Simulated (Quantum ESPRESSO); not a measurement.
**LaSb (invented, zincblende type): band edges, effective masses and transport**

Wanted: the gap, valleys, effective masses and constant-relaxation-time transport of LaSb (invented, zincblende type).

Calculated with Quantum ESPRESSO 7.5; DFT PBE, scalar-relativistic, plane waves, GBRV ultrasoft pseudopotentials.

### 1. Set-up

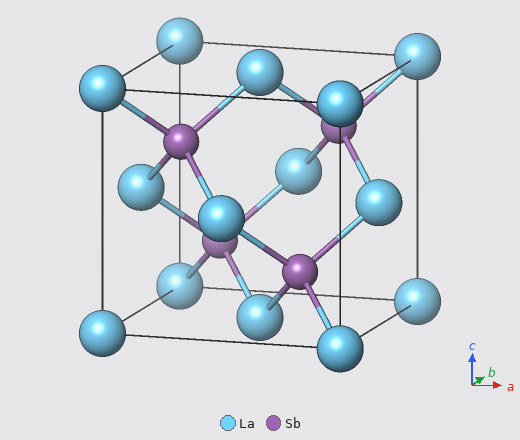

The starting structure, seen slightly off an axis (lanthanum blue, antimony purple). This picture shows the conventional cell, with its axes. Bonds to atoms that aren't drawn are left out. Some periodic images of atoms are drawn too.

### 2. A first look on a coarse mesh

A cheap first run: it tells metal from semiconductor and sets the mesh and the occupations of what follows.

The input, probe.in:

```
 &control
    calculation='scf',
    prefix='x',
    outdir='./tmp',
    pseudo_dir='./pseudo',
    tprnfor=.true.,
    tstress=.true.,
    verbosity='high',
 /
 &system
    ibrav=0,
    nat=2,
    ntyp=2,
    ecutwfc=40.0,
    ecutrho=240.0,
    occupations='smearing',
    smearing='gaussian',
    degauss=0.01,
 /
 &electrons
    conv_thr=1.0d-07,
    mixing_beta=0.7,
    electron_maxstep=100,
 /
ATOMIC_SPECIES
 La    138.9055  La.upf
 Sb    121.7600  Sb.upf
CELL_PARAMETERS angstrom
     0.000000000    4.029900000    4.029900000
     4.029900000    0.000000000    4.029900000
     4.029900000    4.029900000    0.000000000
ATOMIC_POSITIONS crystal
 La     0.000000000   0.000000000   0.000000000
 Sb     0.250000000   0.250000000   0.250000000
K_POINTS automatic
 4 4 4 0 0 0
```

The run is started by

```bash
$ OMP_NUM_THREADS=1 mpirun -n 4 pw.x -nk 4 -in probe.in > probe.out
```

Output:

```text
Program PWSCF v.7.5

     This program is part of the open-source Quantum ESPRESSO suite
     for quantum simulation of materials; please cite
         "P. Giannozzi et al., J. Phys.:Condens. Matter 21 395502 (2009);
         "P. Giannozzi et al., J. Phys.:Condens. Matter 29 465901 (2017);
         "P. Giannozzi et al., J. Chem. Phys. 152 154105 (2020);
     in publications or presentations arising from this work. More details at

     Message from routine setup:
     using ibrav=0 with symmetry is DISCOURAGED, use correct ibrav instead

     G-vector sticks info
     --------------------
     sticks:   dense  smooth     PW     G-vecs:    dense   smooth      PW
     Sum        1915    1285    367                55369    30395    4645

     Using Slab Decomposition

     bravais-lattice index     =            0
     lattice parameter (alat)  =      10.7698  a.u.
     unit-cell volume          =     883.3024 (a.u.)^3
     number of atoms/cell      =            2
     number of atomic types    =            2
     number of electrons       =        26.00
     number of Kohn-Sham states=           17
     kinetic-energy cutoff     =      40.0000  Ry
     charge density cutoff     =     240.0000  Ry
     scf convergence threshold =      1.0E-07
     mixing beta               =       0.7000
     number of iterations used =            8  plain     mixing
     Exchange-correlation=  SLA  PW   PBX  PBC
                           (   1   4   3   4   0   0   0)

     celldm(1)=  10.769812  celldm(2)=   0.000000  celldm(3)=   0.000000
     celldm(4)=   0.000000  celldm(5)=   0.000000  celldm(6)=   0.000000

     crystal axes: (cart. coord. in units of alat)
               a(1) = (   0.000000   0.707107   0.707107 )
               a(2) = (   0.707107   0.000000   0.707107 )
               a(3) = (   0.707107   0.707107   0.000000 )

     reciprocal axes: (cart. coord. in units 2 pi/alat)
               b(1) = ( -0.707107  0.707107  0.707107 )
               b(2) = (  0.707107 -0.707107  0.707107 )
               b(3) = (  0.707107  0.707107 -0.707107 )

     PseudoPot. # 1 for La read from file:
     ./pseudo/La.upf
     Pseudo is Ultrasoft + core correction, Zval = 11.0
     Using radial grid of  995 points,  8 beta functions with:
                l(1) =   0
                l(2) =   0
                l(3) =   1
                l(4) =   1
                l(5) =   2
                l(6) =   2
                l(7) =   3
                l(8) =   3
     Q(r) pseudized with  8 coefficients,  rinner =    1.700   1.700   1.700
                                                       1.700   1.700   1.700
                                                       1.700

     PseudoPot. # 2 for Sb read from file:
     ./pseudo/Sb.upf
     Pseudo is Ultrasoft + core correction, Zval = 15.0
     Using radial grid of  891 points,  6 beta functions with:
                l(1) =   0
                l(2) =   0
                l(3) =   1
                l(4) =   1
                l(5) =   2
                l(6) =   2
     Q(r) pseudized with  8 coefficients,  rinner =    1.350   1.350   1.350
                                                       1.350   1.350

     atomic species   valence    mass     pseudopotential
     La               11.00   138.90550     La( 1.00)
     Sb               15.00   121.76000     Sb( 1.00)

     24 Sym. Ops. (no inversion) found

                                    s                        frac. trans.

      isym =  1     identity

 cryst.   s( 1) = (     1          0          0      )
                  (     0          1          0      )
                  (     0          0          1      )

 cart.    s( 1) = (  1.0000000 -0.0000000  0.0000000 )
                  ( -0.0000000  1.0000000  0.0000000 )
                  ( -0.0000000  0.0000000  1.0000000 )

      isym =  2     180 deg rotation - cart. axis [0,0,1]

 cryst.   s( 2) = (     0          1         -1      )
                  (     1          0         -1      )
                  (     0          0         -1      )

 cart.    s( 2) = ( -1.0000000  0.0000000  0.0000000 )
                  (  0.0000000 -1.0000000  0.0000000 )
                  (  0.0000000 -0.0000000  1.0000000 )

      isym =  3     180 deg rotation - cart. axis [0,1,0]

 cryst.   s( 3) = (     0         -1          1      )
                  (     0         -1          0      )
                  (     1         -1          0      )

 cart.    s( 3) = ( -1.0000000 -0.0000000 -0.0000000 )
                  (  0.0000000  1.0000000 -0.0000000 )
                  (  0.0000000  0.0000000 -1.0000000 )

      isym =  4     180 deg rotation - cart. axis [1,0,0]

 cryst.   s( 4) = (    -1          0          0      )
                  (    -1          0          1      )
                  (    -1          1          0      )

 cart.    s( 4) = (  1.0000000  0.0000000 -0.0000000 )
                  ( -0.0000000 -1.0000000 -0.0000000 )
                  ( -0.0000000 -0.0000000 -1.0000000 )

      isym =  5     120 deg rotation - cart. axis [-1,-1,-1]

 cryst.   s( 5) = (     0          0          1      )
[...]
cart.    s( 5) = (  0.0000000  1.0000000 -0.0000000 )
[...]
isym =  6     120 deg rotation - cart. axis [-1,1,1]

 cryst.   s( 6) = (     1         -1          0      )
[...]
cart.    s( 6) = ( -0.0000000 -1.0000000 -0.0000000 )
[...]
isym =  7     120 deg rotation - cart. axis [1,1,-1]

 cryst.   s( 7) = (    -1          1          0      )
[...]
cart.    s( 7) = ( -0.0000000  1.0000000  0.0000000 )
[...]
isym =  8     120 deg rotation - cart. axis [1,-1,1]

 cryst.   s( 8) = (     0          0         -1      )
[...]
cart.    s( 8) = (  0.0000000 -1.0000000  0.0000000 )
[...]
isym =  9     120 deg rotation - cart. axis [1,1,1]

 cryst.   s( 9) = (     0          1          0      )
[...]
cart.    s( 9) = ( -0.0000000  0.0000000  1.0000000 )
[...]
isym = 10     120 deg rotation - cart. axis [-1,1,-1]

 cryst.   s(10) = (    -1          0          1      )
[...]
cart.    s(10) = (  0.0000000 -0.0000000  1.0000000 )
[...]
isym = 11     120 deg rotation - cart. axis [1,-1,-1]

 cryst.   s(11) = (     1          0         -1      )
[...]
cart.    s(11) = (  0.0000000  0.0000000 -1.0000000 )
[...]
Davidson diagonalization with overlap

---- Real-time Memory Report at c_bands before calling an iterative solver
           207 MiB given to the printing process from OS
            62 MiB allocation reported by mallinfo(arena+hblkhd)
------------------
     ethr =  2.08E-08,  avg # of iterations =  4.1

     negative rho (up, down):  5.171E-02 0.000E+00

     End of self-consistent calculation

          k = 0.0000 0.0000 0.0000 (  3767 PWs)   bands (ev):

   -30.3711 -23.8597 -23.8597 -23.8597 -23.8549 -23.8549 -13.8889 -13.8889
   -13.8889  -4.1955   2.5830   2.5830   2.5830   4.3542   4.5904   4.5917
     5.1702

     occupation numbers
     1.0000   1.0000   1.0000   1.0000   1.0000   1.0000   1.0000   1.0000
     1.0000   1.0000   1.0000   1.0000   1.0000   0.0000   0.0000   0.0000
     0.0000

          k = 0.1768 0.1768-0.1768 (  3756 PWs)   bands (ev):

   -30.3709 -23.8596 -23.8596 -23.8593 -23.8549 -23.8549 -13.9017 -13.8907
   -13.8907  -4.1006   2.2882   2.6855   2.6855   4.5155   4.5802   4.5911
     4.5922

     occupation numbers
     1.0000   1.0000   1.0000   1.0000   1.0000   1.0000   1.0000   1.0000
     1.0000   1.0000   1.0000   1.0000   1.0000   0.0000   0.0000   0.0000
     0.0000

          k =-0.3536-0.3536 0.3536 (  3798 PWs)   bands (ev):

   -30.3707 -23.8596 -23.8596 -23.8589 -23.8549 -23.8549 -13.9144 -13.8925
   -13.8925  -4.0056   2.2065   2.7757   2.7757   4.5445   4.5623   4.5844
     4.5859

     occupation numbers
     1.0000   1.0000   1.0000   1.0000   1.0000   1.0000   1.0000   1.0000
     1.0000   1.0000   1.0000   1.0000   1.0000   0.0000   0.0000   0.0000
     0.0000

          k = 0.3536 0.0000 0.0000 (  3767 PWs)   bands (ev):

   -30.3708 -23.8596 -23.8596 -23.8592 -23.8549 -23.8549 -13.9022 -13.8931
   -13.8931  -4.0690   2.1523   2.7865   2.7865   4.5246   4.5741   4.5796
     4.5908

     occupation numbers
     1.0000   1.0000   1.0000   1.0000   1.0000   1.0000   1.0000   1.0000
     1.0000   1.0000   1.0000   1.0000   1.0000   0.0000   0.0000   0.0000
     0.0000

          k =-0.1768-0.5303 0.5303 (  3775 PWs)   bands (ev):

[...]
4.5880

     occupation numbers
[...]
0.0000

          k = 0.0000-0.3536 0.3536 (  3775 PWs)   bands (ev):

[...]
4.5777

     occupation numbers
[...]
0.0000

          k =-0.7071 0.0000 0.0000 (  3812 PWs)   bands (ev):

   -30.3706 -23.8594 -23.8594 -23.8588 -23.8549 -23.8549 -13.9154 -13.8974
   -13.8974  -3.9425   1.9810   3.0722   3.0722   4.5225   4.5663   4.5865
     4.6517

     occupation numbers
     1.0000   1.0000   1.0000   1.0000   1.0000   1.0000   1.0000   1.0000
     1.0000   1.0000   1.0000   1.0000   1.0000   0.0000   0.0000   0.0000
     0.0000

          k =-0.7071 0.3536 0.0000 (  3736 PWs)   bands (ev):

   -30.3706 -23.8595 -23.8594 -23.8588 -23.8549 -23.8549 -13.9120 -13.9008
   -13.8975  -3.9429   2.3862   2.5151   3.0785   4.5144   4.5592   4.5717
     4.5776

     occupation numbers
     1.0000   1.0000   1.0000   1.0000   1.0000   1.0000   1.0000   1.0000
     1.0000   1.0000   1.0000   1.0000   1.0000   0.0000   0.0000   0.0000
     0.0000

     the Fermi energy is     3.6909 ev

!    total energy              =    -287.57393898 Ry
     estimated scf accuracy    <       0.00000007 Ry
     smearing contrib. (-TS)   =      -0.00000000 Ry
     internal energy E=F+TS    =    -287.57393898 Ry

     The total energy is F=E-TS. E is the sum of the following terms:
     one-electron contribution =    -159.62413640 Ry
     hartree contribution      =      86.57973820 Ry
     xc contribution           =     -92.99952452 Ry
     ewald contribution        =    -121.53001626 Ry

     convergence has been achieved in   9 iterations

     negative rho (up, down):  5.171E-02 0.000E+00

     Forces acting on atoms (cartesian axes, Ry/au):

     atom    1 type  1   force =     0.00000000    0.00000000    0.00000000
     atom    2 type  2   force =    -0.00000000    0.00000000    0.00000000
     The non-local contrib.  to forces
     atom    1 type  1   force =    -0.00000000    0.00000000   -0.00000000
     atom    2 type  2   force =     0.00000000   -0.00000000    0.00000000
     The ionic contribution  to forces
     atom    1 type  1   force =    -0.00000000    0.00000000    0.00000000
     atom    2 type  2   force =     0.00000000   -0.00000000    0.00000000
     The local contribution  to forces
     atom    1 type  1   force =    -0.00000000   -0.00000000   -0.00000000
     atom    2 type  2   force =    -0.00000000   -0.00000000   -0.00000000
     The core correction contribution to forces
     atom    1 type  1   force =     0.00000000    0.00000000    0.00000000
     atom    2 type  2   force =    -0.00000000   -0.00000000   -0.00000000
     The Hubbard contrib.    to forces
     atom    1 type  1   force =     0.00000000    0.00000000    0.00000000
     atom    2 type  2   force =     0.00000000    0.00000000    0.00000000
     The SCF correction term to forces
     atom    1 type  1   force =    -0.00000000   -0.00000000    0.00000000
     atom    2 type  2   force =     0.00000000   -0.00000000   -0.00000000

     Total force =     0.000000     Total SCF correction =     0.000000

     Computing stress (Cartesian axis) and pressure

     negative rho (up, down):  5.171E-02 0.000E+00
          total   stress  (Ry/bohr**3)                   (kbar)     P=      -53.65
  -0.00036469  -0.00000000  -0.00000000          -53.65       -0.00       -0.00
  -0.00000000  -0.00036469   0.00000000           -0.00      -53.65        0.00
  -0.00000000   0.00000000  -0.00036469           -0.00        0.00      -53.65

     kinetic stress (kbar)   5895.56     -0.00     -0.00
                               -0.00   5895.56     -0.00
                               -0.00     -0.00   5895.56

     local   stress (kbar)  -1906.04     -0.00      0.00
                               -0.00  -1906.04     -0.00
                                0.00     -0.00  -1906.04

     nonloc. stress (kbar)    101.91      0.00     -0.00
                                0.00    101.91     -0.00
                               -0.00     -0.00    101.91

     hartree stress (kbar)   4806.33      0.00      0.00
                                0.00   4806.33      0.00
                                0.00      0.00   4806.33

     exc-cor stress (kbar)   8478.18     -0.00      0.00
                               -0.00   8478.18      0.00
                                0.00      0.00   8478.18

     corecor stress (kbar) -10683.05     -0.00     -0.00
                               -0.00 -10683.05     -0.00
                               -0.00     -0.00 -10683.05

     ewald   stress (kbar)  -6746.53      0.00      0.00
                                0.00  -6746.53      0.00
                                0.00      0.00  -6746.53

     hubbard stress (kbar)      0.00      0.00      0.00
                                0.00      0.00      0.00
[...]
DFT-D   stress (kbar)      0.00      0.00      0.00
[...]
XDM     stress (kbar)      0.00      0.00      0.00
[...]
dft-nl  stress (kbar)      0.00      0.00      0.00
                                0.00      0.00      0.00
                                0.00      0.00      0.00

     TS-vdW  stress (kbar)      0.00      0.00      0.00
                                0.00      0.00      0.00
                                0.00      0.00      0.00

     MDB     stress (kbar)      0.00      0.00      0.00
                                0.00      0.00      0.00
                                0.00      0.00      0.00

     3D-RISM stress (kbar)      0.00      0.00      0.00
                                0.00      0.00      0.00
                                0.00      0.00      0.00

     Writing all to output data dir ./tmp/x.save/ :
     XML data file, charge density, pseudopotentials, collected wavefunctions

   JOB DONE.
```

It took 11 s on 4 MPI ranks of AMD EPYC 7R13 (Zen 3), shared host; peak memory 0.2 GiB.

This step gave:

* free energy: -3912.6428 eV
* energy per atom: -1956.3214 eV
* volume per atom: 65.45 Å³
* pressure: -5.365 GPa
* gap on the ground-state mesh: 1.276 eV

The cell starts stretched (-5.4 GPa), and the mesh shows a gap of 1.28 eV.

[end of part 1 of 6]

[Launcher and loader lines and one remark on files are left out of these logs.]

[Logs are printed without paths, hosts, clocks, repeated set-up lines and the standing remarks that a program may print on its own settings, such as how far it seeks lower states.]

[Hosts, paths, dates, database ids (printed as entryN), source tags and the programs' standing remarks are cut or masked in the printed files.]
